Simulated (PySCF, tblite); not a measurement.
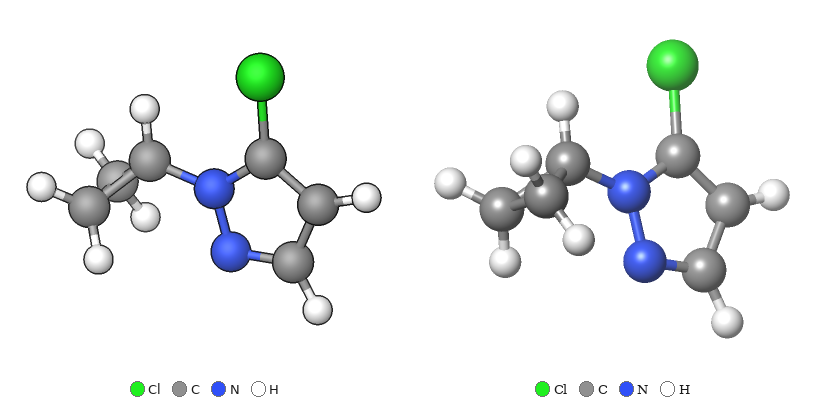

Two views of one molecule.

The geometry was computed by an optimisation with GFN2-xTB. A GFN2-xTB frequency run at this geometry shows a minimum.

> Which formula does it have?

C6H7ClN2, 16 atoms: 6 carbon, 7 hydrogen, 1 chlorine and 2 nitrogen.

> How many bonds of each kind are drawn?

7 C–H, 5 C–C, 3 C–N, 1 C–Cl, 1 N–N.

> Describe its rings.

Independent rings (smallest set): 1 of 3 members, 1 of 5 members, 1 of them aromatic.

The parts below concern this one geometry. Atoms keep their numbers from picture to picture.

## Shape

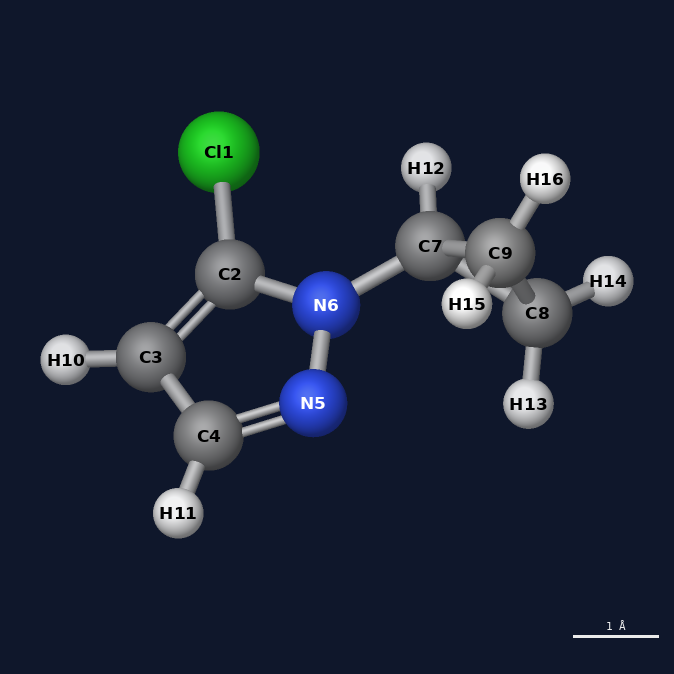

A GFN2-xTB frequency run at this geometry shows a minimum.

> What is the geometry at N5?

N5 has 2 neighbours (C4 at 1.32, N6 at 1.33 Å); the arrangement is bent.

> How are the neighbours of atom 2 arranged?

C2 has 3 neighbours (Cl1 at 1.71, C3 at 1.38, N6 at 1.35 Å); the arrangement is trigonal planar.

> How are the neighbours of atom 6 arranged?

N6 has 3 neighbours (C2 at 1.35, N5 at 1.33, C7 at 1.42 Å); the arrangement is trigonal planar.

> How are the neighbours of atom 3 arranged?

C3 has 3 neighbours (C2 at 1.38, C4 at 1.40, H10 at 1.07 Å); the arrangement is trigonal planar.

> What is the dihedral angle N5–N6–C7–C9?

34° in size, that is gauche.

## Quadrupole coupling

A GFN2-xTB frequency run at this geometry shows a minimum. Electric field gradients from the ground-state density, PBE0/pcSseg-1 (PySCF 2.14.0), non-relativistic apart from any core potentials.

Give the largest field-gradient component, the quadrupole coupling constant and the asymmetry for 35Cl at Cl1 (Q = −81.7 mb), 14N at N5 (Q = 20.44 mb), 14N at N6 (Q = 20.44 mb).

```tsv
atom	V_zz (a.u.)	e²qQ/h (MHz)	η
Cl1	4.064	−78.0	0.03
N5	−0.986	−4.74	0.76
N6	−0.722	−3.47	0.32
```

## Electronic properties

A GFN2-xTB frequency run at this geometry shows a minimum. Level of theory: PBE0/pcSseg-1, gas phase (PySCF 2.14.0).

> Estimate the HOMO–LUMO gap.

7.28 eV.

> Give the dipole moment at this level.

0.94 D.

> What is the HOMO energy (Kohn–Sham orbital)?

−7.06 eV.

## NMR shielding

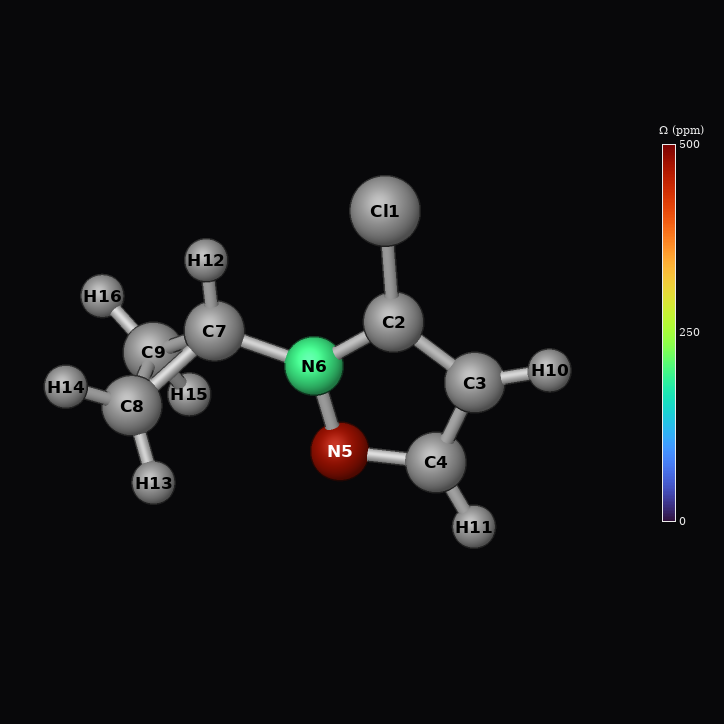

The N atoms are coloured by the span of their shielding tensor. A GFN2-xTB frequency run at this geometry shows a minimum. Level of theory: GIAO PBE0/pcSseg-1 NMR shielding, non-relativistic, gas phase (PySCF 2.14.0). Principal shieldings σ11 ≤ σ22 ≤ σ33, span Ω = σ33 − σ11, skew κ = 3(σiso − σ22)/Ω.

> Which N atom has the most anisotropic shielding?

N5, with a span of 476 ppm.

Give the shielding tensors of the N atoms.

```tsv
atom	σ11	σ22	σ33	σiso	Ω	κ
N5	−289.9	−75.4	186.4	−59.6	476.3	0.10
N6	−74.0	40.9	122.1	29.7	196.1	−0.17
```

Shieldings and span in ppm.

Wall time with 16 atoms in the input: PBE0/pcSseg-1 NMR shielding in PySCF, 41 s, on one thread of Arm Neoverse V1. The hosts were shared, so times are rough.
